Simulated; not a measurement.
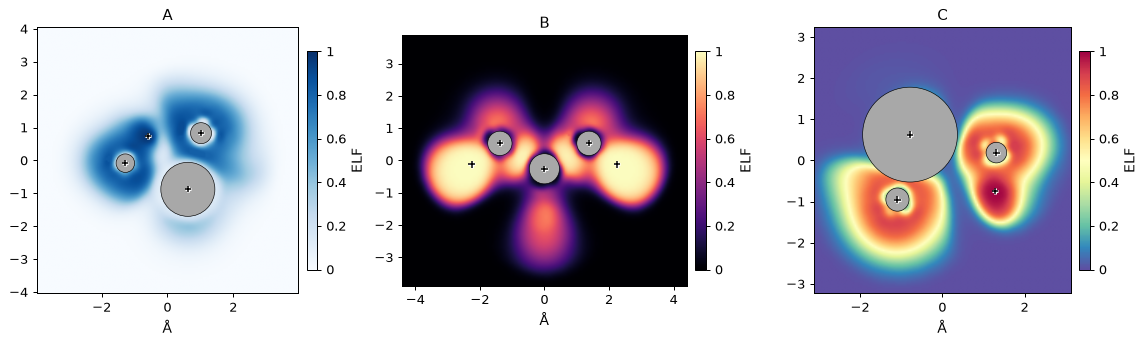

The ELF of 3 systems, each on a plane through atoms (crosses mark nuclei in the plane; grey discs cover the cores).

Computed with an electronic-structure code, RKS PBE0-D4/def2-TZVPP.

System 1: C$_{2}$H$_{10}$BN, the plane of atoms C3, B1 and C4. A transition-state structure; geometry: PBE0-D4/def2-TZVP.

```yaml
atoms:
  - { symbol: B, position_ang: [-0.1185, 0.1510, 0.0087] }
  - { symbol: N, position_ang: [1.1397, 0.8087, 0.7109] }
  - { symbol: C, position_ang: [-0.8412, -0.9437, 0.9037] }
  - { symbol: C, position_ang: [0.0770, -0.0810, -1.5500] }
  - { symbol: H, position_ang: [-0.0264, 1.4693, 0.5067] }
  - { symbol: H, position_ang: [-0.9251, 1.2878, 0.1066] }
  - { symbol: H, position_ang: [1.3855, 0.4862, 1.6326] }
  - { symbol: H, position_ang: [1.9441, 1.0110, 0.1399] }
  - { symbol: H, position_ang: [-0.2398, -1.8611, 0.9041] }
  - { symbol: H, position_ang: [-1.8291, -1.2094, 0.5176] }
  - { symbol: H, position_ang: [-0.9700, -0.6414, 1.9482] }
  - { symbol: H, position_ang: [0.7371, -0.9434, -1.7044] }
  - { symbol: H, position_ang: [0.5319, 0.7706, -2.0668] }
  - { symbol: H, position_ang: [-0.8651, -0.3045, -2.0578] }
```

System 2: F$_{3}$HOTi, the plane of atoms Ti1, F2 and H4. The product side of a reaction path; geometry: PBE0-D4/def2-TZVP.

```yaml
atoms:
  - { symbol: Ti, position_ang: [0.0438, 0.5631, 0.1811] }
  - { symbol: F, position_ang: [-0.7388, -1.3968, -0.1961] }
  - { symbol: O, position_ang: [1.4198, 0.1247, -0.5264] }
  - { symbol: H, position_ang: [0.0003, -1.7776, -0.6274] }
  - { symbol: F, position_ang: [-0.9109, 1.7251, -0.7807] }
  - { symbol: F, position_ang: [0.1859, 0.7615, 1.9494] }
```

System 3: GeH$_{5}$NO, the plane of atoms Ge1, O2 and H4. A transition-state structure; geometry: PBE0-D4/def2-TZVP.

```yaml
atoms:
  - { symbol: Ge, position_ang: [-0.1877, 0.4955, 0.6515] }
  - { symbol: O, position_ang: [0.1532, 0.1667, -1.3519] }
  - { symbol: N, position_ang: [0.2173, -1.2093, 0.7034] }
  - { symbol: H, position_ang: [0.3148, -0.7695, -0.8520] }
  - { symbol: H, position_ang: [0.7040, 1.6949, 1.0360] }
  - { symbol: H, position_ang: [-1.6638, 0.9189, 0.5422] }
  - { symbol: H, position_ang: [-0.6061, 0.1205, -1.9456] }
  - { symbol: H, position_ang: [1.0683, -1.4177, 1.2162] }
```

Q: Match each panel to its system.

A: Panel A is system 3, GeH$_{5}$NO: the plane holds Ge, O, N and H. Ge–N (1.75 Å): the ELF peaks at about 0.80 in the valence shell of N, 0.7 Å from its nucleus, and is about 0.40 at the midpoint. Panel B is system 1, C$_{2}$H$_{10}$BN: the plane holds B, C and H. C–B (1.59 Å): the ELF peaks at about 1 between the atoms (a covalent bond). Panel C is system 2, F$_{3}$HOTi: the plane holds Ti, F, O and H. Ti–O (1.61 Å): the ELF peaks at about 0.80 in the valence shell of O, 0.5 Å from its nucleus, and drops to about 0.40 between the two atoms.

Time and hardware: 3 timed runs behind this (PBE0-D4/def2-TZVPP; inputs of 6 to 14 atoms) took 4 to 8 s of wall time each, on 4 threads of Intel Xeon at 2.5 GHz. Launch command: `dft run in.yaml --threads 4 --pin off --events-out ev --progress --plain --max-ram 9574MiB`. The hosts were shared, and the program was a development build.
